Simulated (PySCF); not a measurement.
## Geometry relaxation, with input and output: C5H12Ge

C5H12Ge, SMILES [CH3][GeH2][CH]1CCC1, computed with PBE0-D3(BJ)/def2-SVP geometry optimisation, gas phase (PySCF 2.14.0).

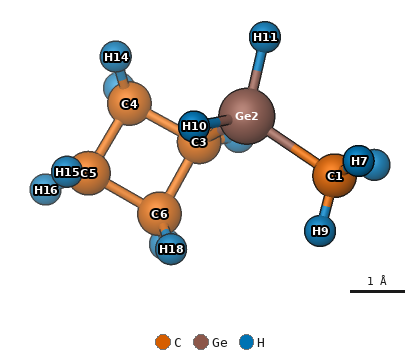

Figure 1. The starting structure (ball-and-stick view, seen at a tilt; atoms are numbered from 1 in the order of the input). Sticks mark near contacts. Bond lengths as drawn: C–C 1.49 to 1.54 Å, C–Ge 2.00 Å, C–H 1.06 to 1.13 Å and Ge–H 1.51 to 1.52 Å.

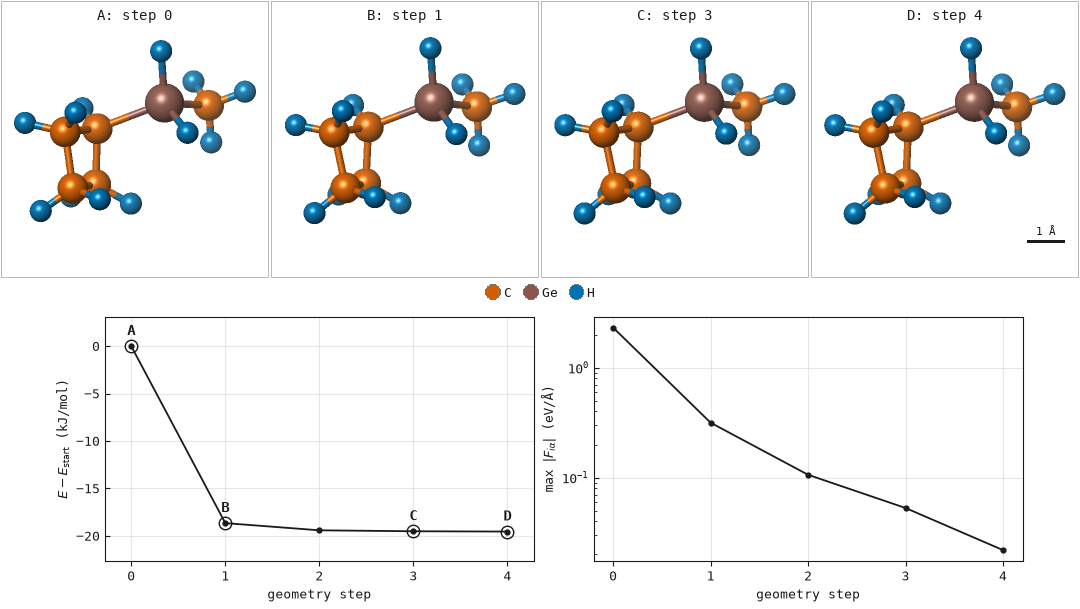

Figure 2. Frames of the relaxation (ball-and-stick view, seen at a tilt) above the curves, on which the letters mark them (steps are counted from 0).

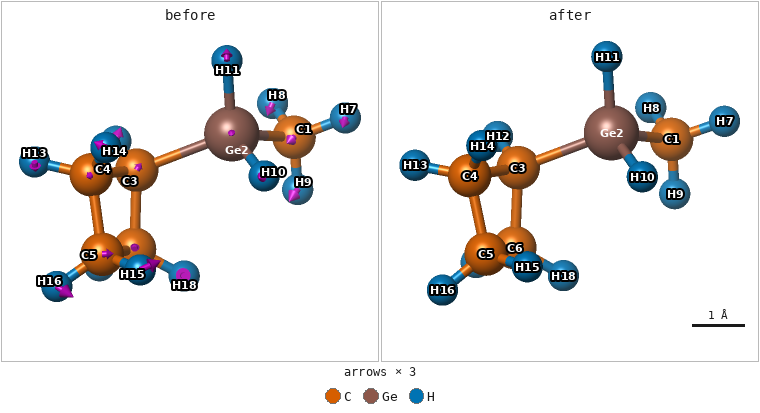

Figure 3. Before (left) and after (right) the relaxation, at one scale (ball-and-stick view, seen at a tilt). The pink arrows give the displacements, magnified 3 times. The largest moves after the best rigid fit, 0.15 Å, are those of H15 and H18. Largest moves by element: H 0.15 Å, C 0.08 Å, Ge 0.03 Å. Among the contacts that change: C3–C4 1.495 → 1.548 Å, C1–Ge2 2.001 → 1.954 Å, Ge2–H11 1.508 → 1.546 Å, C1–H9 1.062 → 1.100 Å. Among the angles that change: H10–Ge2–H11 105.0° → 108.0°, H8–C1–H9 110.9° → 108.4°, C3–C4–H13 114.1° → 111.8°. Over 4 geometry steps the energy falls by 19.5 kJ/mol. The largest force component goes from 2.3 to 0.022 eV/Å. (Atoms are counted from 1 in the order of the input.)

The input and output of the run follow.

Input file
```
{"job": {"xc": "PBE0", "basis": "def2-SVP", "d3": "d3bj", "grid": 1, "shake": 0.01, "kind": "geom"}, "charge": 0, "multiplicity": 1}
C      2.847420    -0.148080    -0.168420
Ge     1.178240     0.846560     0.309970
C     -0.422660     0.150700    -0.661410
C     -1.704260     0.782610    -0.222650
C     -2.051760    -0.495690     0.570630
C     -0.902480    -1.201990    -0.135170
H      3.691990     0.244920     0.385990
H      3.054590    -0.004110    -1.237560
H      2.716100    -1.178130     0.055950
H      0.947100     0.742850     1.807400
H      1.339440     2.322020     0.040950
H     -0.213620     0.184180    -1.722370
H     -2.452060     0.945800    -1.060510
H     -1.686920     1.705130     0.366120
H     -1.866260    -0.373540     1.646750
H     -3.042030    -0.900300     0.449940
H     -1.237500    -1.858110    -0.929640
H     -0.222880    -1.752870     0.518280
```

The first line tells a small driver script what to run in PySCF; the rest is the geometry in Å.

Command:
```bash
OMP_NUM_THREADS=1 python <driver script> task.json out
```

Log
```
step   0  E = -2273.82953678  max force = 0.045014
step   1  E = -2273.83663967  max force = 0.006142
step   2  E = -2273.83692861  max force = 0.002064
step   3  E = -2273.83696700  max force = 0.001029
step   4  E = -2273.83697878  max force = 0.000426
optimisation converged
```

Trajectory as extended XYZ (Å, eV, eV/Å), 5 frames, from step=0 to step=4
```
18
Properties=species:S:1:pos:R:3:forces:R:3 step=0 energy=-61874.05327
C     2.8474   -0.1481   -0.1684   -0.8801   1.6100  -0.4080
Ge    1.1782    0.8466    0.3100    0.2685  -0.8641  -0.6537
C    -0.4227    0.1507   -0.6614    1.7382   0.0358   0.3915
C    -1.7043    0.7826   -0.2226   -2.3147   0.3910  -0.2969
C    -2.0518   -0.4957    0.5706    0.4215   0.6236   0.4404
C    -0.9025   -1.2020   -0.1352    0.1477  -0.1768   0.1970
H     3.6920    0.2449    0.3860    0.3770   0.1736   0.3592
H     3.0546   -0.0041   -1.2376   -0.0240  -0.1378  -0.0557
H     2.7161   -1.1781    0.0559   -0.0935  -1.3634   0.2011
H     0.9471    0.7429    1.8074   -0.1586  -0.1809   0.4975
H     1.3394    2.3220    0.0410    0.1067   0.6577  -0.2593
H    -0.2136    0.1842   -1.7224    0.2011   0.0841  -0.6570
H    -2.4521    0.9458   -1.0605    0.7480  -0.0683   0.5973
H    -1.6869    1.7051    0.3661    0.1305   0.2946   0.0414
H    -1.8663   -0.3735    1.6467    0.0003  -0.0023   0.0767
H    -3.0420   -0.9003    0.4499   -0.7529  -0.3257  -0.1374
H    -1.2375   -1.8581   -0.9296   -0.1391  -0.4459  -0.4224
H    -0.2229   -1.7529    0.5183    0.2237  -0.3051   0.0883
18
Properties=species:S:1:pos:R:3:forces:R:3 step=1 energy=-61874.24655
C     2.7758   -0.1235    0.0561    0.0283  -0.2935   0.1397
Ge    1.1387    0.8973    0.3574    0.0644   0.0915   0.1422
C    -0.3316    0.1600   -0.6989   -0.1392   0.0802  -0.1317
C    -1.7228    0.7644   -0.3613    0.2864  -0.0891   0.0578
C    -2.0187   -0.4803    0.4946   -0.2254  -0.0562  -0.0875
C    -0.8519   -1.2088   -0.1954    0.0575  -0.0518   0.0246
H     3.6051    0.2583    0.6716   -0.0486  -0.0077  -0.0177
H     3.0768   -0.0731   -0.9978    0.0244   0.0143  -0.0986
H     2.6146   -1.1902    0.3175    0.0241   0.3158  -0.0645
H     0.7687    0.7984    1.8638   -0.0076   0.0415  -0.1053
H     1.3395    2.3989    0.0054    0.0028  -0.1621   0.0267
H    -0.0516    0.1994   -1.7681    0.0235   0.0059   0.1366
H    -2.3458    0.8025   -1.2622   -0.1958   0.0741  -0.0758
H    -1.7582    1.7468    0.1380   -0.0244  -0.0127  -0.0460
H    -1.8235   -0.3082    1.5620    0.0204   0.0285   0.0464
H    -3.0250   -0.9226    0.3966    0.1058   0.0049   0.0371
H    -1.1874   -1.8576   -1.0216    0.0084   0.0477   0.0197
H    -0.1852   -1.8058    0.4482   -0.0049  -0.0312  -0.0039
18
Properties=species:S:1:pos:R:3:forces:R:3 step=2 energy=-61874.25441
C     2.7820   -0.1224    0.0558    0.0084  -0.0622  -0.0130
Ge    1.1428    0.8954    0.3627    0.0055  -0.0210   0.0207
C    -0.3335    0.1613   -0.6972   -0.1061   0.0446   0.0016
C    -1.7257    0.7623   -0.3641    0.0963  -0.0857  -0.0534
C    -2.0244   -0.4834    0.4916   -0.0498   0.0019  -0.0108
C    -0.8525   -1.2097   -0.1943    0.0504  -0.0067   0.0308
H     3.6090    0.2606    0.6709   -0.0101   0.0116   0.0014
H     3.0816   -0.0699   -1.0016   -0.0093   0.0132   0.0087
H     2.6206   -1.1803    0.3162    0.0047   0.0373  -0.0097
H     0.7667    0.8077    1.8615   -0.0119   0.0131  -0.0016
H     1.3504    2.3849    0.0080    0.0128   0.0052  -0.0111
H    -0.0459    0.2012   -1.7606    0.0304   0.0006   0.0156
H    -2.3637    0.8065   -1.2614   -0.0157   0.0377   0.0343
H    -1.7632    1.7439    0.1346   -0.0167   0.0105  -0.0073
H    -1.8290   -0.3079    1.5601    0.0070   0.0130   0.0018
H    -3.0255   -0.9306    0.3961    0.0177  -0.0119   0.0095
H    -1.1847   -1.8554   -1.0225   -0.0065   0.0138  -0.0105
H    -0.1878   -1.8086    0.4501   -0.0072  -0.0149  -0.0073
18
Properties=species:S:1:pos:R:3:forces:R:3 step=3 energy=-61874.25546
C     2.7793   -0.1231    0.0561    0.0000   0.0052  -0.0130
Ge    1.1418    0.8965    0.3652   -0.0026  -0.0097   0.0034
C    -0.3339    0.1629   -0.6961   -0.0529   0.0156   0.0148
C    -1.7258    0.7596   -0.3652    0.0214  -0.0418  -0.0236
C    -2.0237   -0.4867    0.4905    0.0009   0.0097   0.0078
C    -0.8488   -1.2100   -0.1944    0.0297   0.0008   0.0169
H     3.6056    0.2620    0.6706    0.0024   0.0061   0.0015
H     3.0763   -0.0681   -1.0019   -0.0057   0.0096   0.0085
H     2.6186   -1.1791    0.3161    0.0010  -0.0271   0.0038
H     0.7612    0.8164    1.8627   -0.0037   0.0065   0.0074
H     1.3558    2.3836    0.0050    0.0084   0.0132  -0.0091
H    -0.0402    0.2034   -1.7572    0.0177   0.0009  -0.0099
H    -2.3682    0.8086   -1.2590    0.0022   0.0122   0.0077
H    -1.7664    1.7408    0.1343   -0.0045   0.0055   0.0045
H    -1.8279   -0.3085    1.5588    0.0024   0.0041  -0.0063
H    -3.0221   -0.9386    0.3963   -0.0056  -0.0081   0.0009
H    -1.1796   -1.8534   -1.0249   -0.0087   0.0048  -0.0081
H    -0.1845   -1.8104    0.4491   -0.0024  -0.0075  -0.0072
18
Properties=species:S:1:pos:R:3:forces:R:3 step=4 energy=-61874.25578
C     2.7759   -0.1233    0.0582   -0.0074   0.0146   0.0025
Ge    1.1401    0.8999    0.3668   -0.0055  -0.0009  -0.0032
C    -0.3348    0.1652   -0.6957    0.0011  -0.0023   0.0046
C    -1.7273    0.7561   -0.3657   -0.0219   0.0016   0.0003
C    -2.0214   -0.4910    0.4902    0.0104   0.0016   0.0038
C    -0.8445   -1.2103   -0.1960    0.0093   0.0015   0.0050
H     3.6024    0.2633    0.6715    0.0040  -0.0001  -0.0002
H     3.0706   -0.0665   -1.0000    0.0000   0.0035   0.0014
H     2.6160   -1.1796    0.3183    0.0010  -0.0198   0.0017
H     0.7568    0.8273    1.8641    0.0008   0.0038   0.0037
H     1.3602    2.3853    0.0004    0.0031   0.0024  -0.0042
H    -0.0367    0.2068   -1.7558    0.0038   0.0039  -0.0068
H    -2.3720    0.8077   -1.2576    0.0091  -0.0063  -0.0016
H    -1.7713    1.7366    0.1356    0.0024  -0.0009   0.0042
H    -1.8245   -0.3111    1.5580    0.0010   0.0008  -0.0035
H    -3.0179   -0.9476    0.3976   -0.0066  -0.0019  -0.0003
H    -1.1755   -1.8511   -1.0286   -0.0052   0.0021  -0.0028
H    -0.1787   -1.8120    0.4447    0.0008  -0.0035  -0.0046
```

Key numbers

| quantity | value |
| --- | --- |
| outcome | converged |
| total energy | −2273.836979 hartree |
| dipole moment | 0.78 D |
| point group | C1 |
| hardware | 1 CPU thread, shared host |
| wall time | 2.6 min |
| peak memory | 0.67 GiB |

Hardware: one thread of Intel Xeon at 2.5 GHz. The machine was shared with other jobs.
